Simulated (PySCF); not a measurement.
## C$_{4}$H$_{3}$F: spin–spin coupling calculation

- system: C$_{4}$H$_{3}$F, SMILES FC=C1C=C1
- method: PBE/pcJ-1 indirect spin-spin coupling, non-relativistic, gas phase (PySCF 2.14.0)

The geometry comes from this level: PBE0-D3(BJ)/def2-SVP. Figures and captions count atoms from 1; the log counts them from 0 in places.

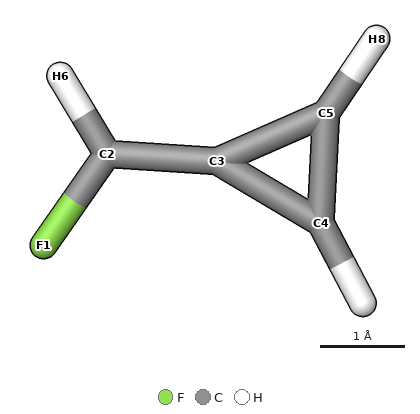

Fig. 1: The structure (stick view, seen on its broad side; atoms are numbered from 1 in the order of the input). Bond lengths as drawn: C–C 1.32 to 1.44 Å, C–F 1.35 Å and C–H 1.09 Å.

## Results in brief

- outcome: converged
- total energy: −253.650159 hartree
- HOMO: −4.73 eV
- LUMO: −1.82 eV
- dipole moment: 2.94 D
- hardware: 1 CPU thread, shared host
- wall time: 15 s
- peak memory: 0.44 GiB

## Input
```
{"job": {"kind": "j", "xc": "PBE", "basis": "pcJ-1"}, "charge": 0, "multiplicity": 1}
F      1.895199     0.864102     1.245044
C      1.094203    -0.172300     0.929596
C      0.088787    -0.042647     0.077728
C     -0.733251     0.717592    -0.833530
C     -1.033854    -0.553637    -0.669136
H      1.355849    -1.102592     1.436440
H     -0.941293     1.671595    -1.311130
H     -1.667135    -1.401916    -0.918597
```

The first line tells a small driver script what to run in PySCF; the rest is the geometry in Å.

Command:
```bash
OMP_NUM_THREADS=1 python <driver script> task.json out
```

## The program's output
```
coarse grid: 7296 points
cycle   1  E = -253.5498325623  dE =  7.257e-01  |g| = 4.940e-01  |ddm| = 2.592e+00
cycle   2  E = -253.5040760272  dE =  4.576e-02  |g| = 7.384e-01  |ddm| = 1.180e+00
cycle   3  E = -253.5972798374  dE = -9.320e-02  |g| = 1.159e-01  |ddm| = 7.628e-01
cycle   4  E = -253.5989833283  dE = -1.703e-03  |g| = 5.980e-02  |ddm| = 1.253e-01
cycle   5  E = -253.5995904543  dE = -6.071e-04  |g| = 2.844e-02  |ddm| = 6.664e-02
cycle   6  E = -253.5997876237  dE = -1.972e-04  |g| = 6.235e-03  |ddm| = 2.547e-02
cycle   7  E = -253.5997952458  dE = -7.622e-06  |g| = 2.618e-03  |ddm| = 6.605e-03
final grid: 72552 points
cycle   8  E = -253.6501198911  dE = -1.344e-04  |g| = 1.302e-02  |ddm| = 2.287e-02
cycle   9  E = -253.6499929445  dE =  1.269e-04  |g| = 2.766e-02  |ddm| = 3.268e-02
cycle  10  E = -253.6501538682  dE = -1.609e-04  |g| = 4.266e-03  |ddm| = 2.419e-02
cycle  11  E = -253.6501581249  dE = -4.257e-06  |g| = 1.424e-03  |ddm| = 4.550e-03
cycle  12  E = -253.6501585249  dE = -4.000e-07  |g| = 6.513e-04  |ddm| = 1.601e-03
cycle  13  E = -253.6501586042  dE = -7.930e-08  |g| = 2.021e-04  |ddm| = 5.934e-04
cycle  14  E = -253.6501586150  dE = -1.078e-08  |g| = 3.817e-05  |ddm| = 2.183e-04
cycle  15  E = -253.6501586154  dE = -3.569e-10  |g| = 6.995e-06  |ddm| = 3.380e-05
```

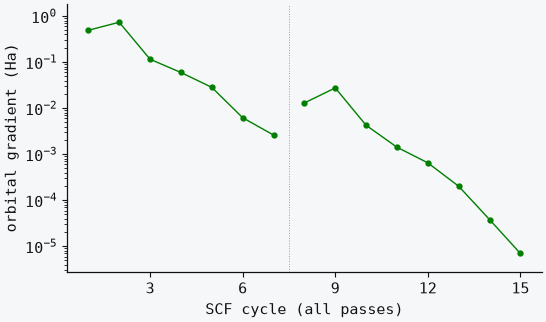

Fig. 2: Convergence of the self-consistent field: orbital gradient against the SCF cycle. The dotted line marks the change from a coarse to the final integration grid. The first 7 cycles use a coarse grid, the final grid takes over at cycle 8, and the field converges after 15 cycles in all.

```
converged SCF energy = -253.6501586154

Indirect spin-spin couplings (Hz)
  i      j    bonds     total        FC       PSO       DSO        SD
  0 F    1 C    1   -327.732  -345.310    10.919     0.659     6.000
  0 F    2 C    2     12.322    19.238   -17.210    -0.186    10.480
  0 F    3 C    3     15.949     8.957     3.617    -0.157     3.532
  0 F    4 C    3      3.687    11.141    -7.093    -0.391     0.029
  0 F    5 H    2     84.824    76.990    11.537    -1.871    -1.833
  0 F    6 H    4      8.402     6.800     1.943    -0.597     0.256
  0 F    7 H    4      4.657     6.163    -0.179    -1.399     0.073
  1 C    2 C    1    133.404   136.322    -6.557     0.285     3.354
  1 C    3 C    2     -5.972    -4.607    -1.722    -0.091     0.448
  1 C    4 C    2      2.960     3.470    -0.930    -0.086     0.507
  1 C    5 H    1    198.772   197.438    -0.224     1.044     0.514
  1 C    6 H    3     -0.085     0.503    -0.113    -0.375    -0.100
  1 C    7 H    3     -3.007    -2.594     0.007    -0.333    -0.087
  2 C    3 C    1     17.836    20.546    -2.038     0.181    -0.853
  2 C    4 C    1     21.731    24.536    -2.080     0.179    -0.904
  2 C    5 H    2     22.124    23.116    -0.624    -0.374     0.007
  2 C    6 H    2      1.580     1.252     0.678    -0.628     0.278
  2 C    7 H    2      2.489     2.185     0.673    -0.636     0.268
  3 C    4 C    1     45.668    48.342    -7.049     0.129     4.245
  3 C    5 H    3      7.456     8.104    -0.106    -0.528    -0.013
  3 C    6 H    1    227.665   227.261    -1.041     0.713     0.732
  3 C    7 H    2     -0.328    -0.026     0.287    -0.888     0.298
  4 C    5 H    3      1.563     1.539     0.210    -0.235     0.050
  4 C    6 H    2      0.123     0.389     0.310    -0.888     0.312
  4 C    7 H    1    225.475   225.015    -0.980     0.703     0.737
  5 H    6 H    4      0.637     0.861     1.598    -1.862     0.039
  5 H    7 H    4      1.874     1.968     0.688    -0.753    -0.029
  6 H    7 H    3      1.457     1.799     2.365    -2.511    -0.195
```

Hardware: one thread of Arm Neoverse V1. The machine was shared with other jobs.
